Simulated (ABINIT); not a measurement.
Optical-spectrum calculation of PbI (part 1 of 2)

The run: optical-spectrum calculation of PbI (P4mm, 2 atoms in the cell). Method and program: Kohn-Sham DFT of a periodic cell, AM05, PseudoDojo NC SR PBEsol v0.4.1 standard, no spin polarisation (ABINIT 10.8.3).

The structure was built on a prototype by a generator; it need not be a known phase.

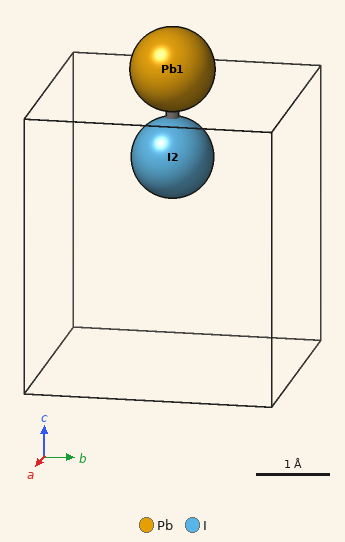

**Figure 1.** The structure (ball-and-stick view of the cell of the calculation, seen slightly off an axis; atoms are numbered from 1 in the order of the input). An atom can appear more than once, as a periodic image. Near neighbours in the periodic cell (some may lie outside the picture): Pb has 1 I at 1.26 Å; I has 1 Pb at 1.26 Å.

Input:
```
ndtset 3

pp_dirpath "./"
pseudos "Pb.upf, I.upf"

acell 3*1.0 Angstrom
rprim
     3.4903738000     0.0000000000     0.0000000000
     0.0000000000     3.4903738000     0.0000000000
     0.0000000000     0.0000000000     3.9493496300
ntypat 2
znucl 82 53
natom 2
typat 1 2
xred
            1/2            1/2   0.0847230800
            1/2            1/2   0.7650577300

ecut 31.0

ngkpt 8 8 8
nshiftk 1
shiftk 0.5 0.5 0.5
istwfk *1

ixc -120135

occopt 3
tsmear 0.00183747

nstep 80

iomode 3
prteig 0
prtebands 0

nband1 15
tolvrs1 1.0e-12
prtden1 1
prtwf1 0
kptopt1 1

iscf2 -3
getden2 1
nband2 20
nbdbuf2 4
tolwfr2 1.0e-12
nstep2 120
prtden2 0
kptopt2 1

optdriver3 8
wfk_task3 "wfk_optics_fullbz"
getwfk3 2
nband3 16
kptopt3 1
prtevk3 1
inclvkb3 2
```

File optic.abi:
```
&FILES
 ddkfile_1 = 'runo_DS3_1_EVK.nc',
 ddkfile_2 = 'runo_DS3_2_EVK.nc',
 ddkfile_3 = 'runo_DS3_3_EVK.nc',
 wfkfile = 'runo_DS3_WFK.nc'
/
&PARAMETERS
 broadening = 0.001837,
 domega = 0.002,
 maxomega = 0.8,
 scissor = 0.000000,
 tolerance = 0.002
/
&COMPUTATIONS
 num_lin_comp = 2,
 lin_comp = 11,33,
 num_nonlin_comp = 0
/
```

Run as:
```bash
abinit run.abi > log 2>&1
optic optic.abi > optic.log 2>&1
```

What the program printed:
```
.Version 10.8.3 of ABINIT
 DATASET    1 : space group P4 m m (# 99); Bravais tP (primitive tetrag.)
================================================================================
 Values of the parameters that define the memory need for DATASET  1.
     intxc =       0    ionmov =       0      iscf =       7    lmnmax =       6
     lnmax =       6     mgfft =      40  mpssoang =       3    mqgrid =    3001
     natom =       2  nloc_mem =       1    nspden =       1   nspinor =       1
    nsppol =       1      nsym =       8    n1xccc =    2501    ntypat =       2
    occopt =       3   xclevel =       2
       mpw =        2694          nfft =       51840          nkpt =          40
================================================================================
================================================================================

 DATASET    2 : space group P4 m m (# 99); Bravais tP (primitive tetrag.)
================================================================================
 Values of the parameters that define the memory need for DATASET  2.
     intxc =       0    ionmov =       0      iscf =      -3    lmnmax =       6
     lnmax =       6     mgfft =      40  mpssoang =       3    mqgrid =    3001
     natom =       2  nloc_mem =       1    nspden =       1   nspinor =       1
    nsppol =       1      nsym =       8    n1xccc =    2501    ntypat =       2
    occopt =       3   xclevel =       2
       mpw =        2694          nfft =       51840          nkpt =          40
================================================================================
================================================================================

 DATASET    3 : space group P4 m m (# 99); Bravais tP (primitive tetrag.)
================================================================================
 Values of the parameters that define the memory need for DATASET  3.
     intxc =       0    ionmov =       0      iscf =       7    lmnmax =       6
     lnmax =       6     mgfft =      40  mpssoang =       3    mqgrid =    3001
     natom =       2  nloc_mem =       1    nspden =       1   nspinor =       1
    nsppol =       1      nsym =       8    n1xccc =    2501    ntypat =       2
    occopt =       3   xclevel =       2
       mpw =        2694          nfft =       51840          nkpt =          40
================================================================================
================================================================================

--------------------------------------------------------------------------------
------------- Echo of variables that govern the present computation ------------
--------------------------------------------------------------------------------
 -outvars: echo values of preprocessed input variables --------
            acell      1.8897261259E+00  1.8897261259E+00  1.8897261259E+00 Bohr
              amu      2.07200000E+02  1.26904470E+02
             ecut      3.10000000E+01 Hartree
           getden1          0
           getden2          1
           getden3          0
           getwfk1          0
           getwfk2          0
           getwfk3          2
             iscf1          7
             iscf2         -3
             iscf3          7
              ixc     -120135
           jdtset        1    2    3
         kptrlatt        8    0    0      0    8    0      0    0    8
          kptrlen      5.27668045E+01
            natom           2
            nband1         15
            nband2         20
            nband3         16
           nbdbuf1          0
           nbdbuf2          4
           nbdbuf3          0
           ndtset           3
            ngfft          36      36      40
             nkpt          40
            nstep1         80
            nstep2        120
            nstep3         80
             nsym           8
           ntypat           2
           occopt           3
        optdriver1          0
        optdriver2          0
        optdriver3          8
           prtden1          1
           prtden2          0
           prtden3          1
        prtebands           0
           prteig           0
           prtevk1          0
           prtevk2          0
           prtevk3          1
            prtwf1          0
            prtwf2          1
            prtwf3          1
            rprim      3.4903738000E+00  0.0000000000E+00  0.0000000000E+00
                       0.0000000000E+00  3.4903738000E+00  0.0000000000E+00
                       0.0000000000E+00  0.0000000000E+00  3.9493496300E+00
           shiftk      5.00000000E-01  5.00000000E-01  5.00000000E-01
          spgroup          99
           tolvrs1     1.00000000E-12
           tolvrs2     0.00000000E+00
           tolvrs3     0.00000000E+00
           tolwfr1     0.00000000E+00
           tolwfr2     1.00000000E-12
           tolwfr3     0.00000000E+00
           tsmear      1.83747000E-03 Hartree
            typat      1  2
         wfk_task1          0
         wfk_task2          0
         wfk_task3          7
           xangst      1.7451869000E+00  1.7451869000E+00  3.3460106465E-01
                       1.7451869000E+00  1.7451869000E+00  3.0214804629E+00
            xcart      3.2979252795E+00  3.2979252795E+00  6.3230437363E-01
                       3.2979252795E+00  3.2979252795E+00  5.7097705697E+00
             xred      5.0000000000E-01  5.0000000000E-01  8.4723080000E-02
                       5.0000000000E-01  5.0000000000E-01  7.6505773000E-01
            znucl       82.00000   53.00000

================================================================================

 chkinp: Checking input parameters for consistency, jdtset=   1.

 chkinp: Checking input parameters for consistency, jdtset=   2.

 chkinp: Checking input parameters for consistency, jdtset=   3.

================================================================================
== DATASET  1 ==================================================================

--- !DatasetInfo
iteration_state: {dtset: 1, }
dimensions: {natom: 2, nkpt: 40, mband: 15, nsppol: 1, nspinor: 1, nspden: 1, mpw: 2694, }
cutoff_energies: {ecut:  31.0, pawecutdg:  -1.0, }
electrons: {nelect:   2.10000000E+01, charge:   0.00000000E+00, occopt:   3.00000000E+00, tsmear:   1.83747000E-03, }
meta: {optdriver: 0, ionmov: 0, optcell: 0, iscf: 7, paral_kgb: 0, }
...

 Real(R)+Recip(G) space primitive vectors, cartesian coordinates (Bohr,Bohr^-1):
 R(1)=  6.5958506  0.0000000  0.0000000  G(1)=  0.1516105  0.0000000  0.0000000
 R(2)=  0.0000000  6.5958506  0.0000000  G(2)=  0.0000000  0.1516105  0.0000000
 R(3)=  0.0000000  0.0000000  7.4631892  G(3)=  0.0000000  0.0000000  0.1339910
 Unit cell volume ucvol=  3.2468787E+02 bohr^3
 Angles (23,13,12)=  9.00000000E+01  9.00000000E+01  9.00000000E+01 degrees

 getcut: wavevector=  0.0000  0.0000  0.0000  ngfft=  36  36  40
         ecut(hartree)=     31.000   => boxcut(ratio)=   2.13840

--- Pseudopotential description ------------------------------------------------
- pspini: atom type   1  psp file is ./Pb.upf
  82.00000  14.00000  180301                  znucl, zion, pspdat
12 -116133 2 -1 1678                          pspcod,pspxc,lmax,lloc,mmax
     nproj     2     2     2

- pspini: atom type   2  psp file is ./I.upf
  53.00000   7.00000  180301                  znucl, zion, pspdat
12 -116133 2 -1 1182                          pspcod,pspxc,lmax,lloc,mmax
     nproj     2     2     2

   1.31185179E+03                                ecore*ucvol(ha*bohr**3)
--------------------------------------------------------------------------------

================================================================================

--- !BeginCycle
iteration_state: {dtset: 1, }
solver: {iscf: 7, nstep: 80, nline: 4, wfoptalg: 0, }
tolerances: {tolvrs: 1.00E-12, }
...

     iter   Etot(hartree)      deltaE(h)  residm     vres2
 ETOT  1  -78.774531900896    -7.877E+01 7.886E-02 6.643E+01
 ETOT  2  -78.826302244425    -5.177E-02 2.080E-02 3.529E+01
 ETOT  3  -78.834908625276    -8.606E-03 1.829E-03 1.967E-01
 ETOT  4  -78.834930012114    -2.139E-05 7.687E-04 8.039E-03
 ETOT  5  -78.834930955490    -9.434E-07 3.309E-04 8.926E-04
 ETOT  6  -78.834931040698    -8.521E-08 2.295E-04 2.986E-05
 ETOT  7  -78.834931043397    -2.699E-09 1.959E-04 1.156E-06
 ETOT  8  -78.834931043507    -1.099E-10 1.313E-04 1.799E-08
 ETOT  9  -78.834931043510    -2.956E-12 1.152E-04 7.427E-10
 ETOT 10  -78.834931043510    -1.421E-14 7.422E-05 4.377E-11
 ETOT 11  -78.834931043507     2.700E-12 6.249E-05 3.516E-12
 ETOT 12  -78.834931043509    -1.961E-12 3.960E-05 4.603E-13

 At SCF step   12       vres2   =  4.60E-13 < tolvrs=  1.00E-12 =>converged.

 Cartesian components of stress tensor (hartree/bohr^3)
  sigma(1 1)= -1.30427267E-04  sigma(3 2)=  0.00000000E+00
  sigma(2 2)= -1.30427267E-04  sigma(3 1)=  0.00000000E+00
  sigma(3 3)= -6.14905341E-02  sigma(2 1)=  0.00000000E+00
```

The ABINIT run behind this (2 atoms in its input) took 2.1 min of wall time on one thread of Arm Neoverse V1. The host was shared, so the time is rough.
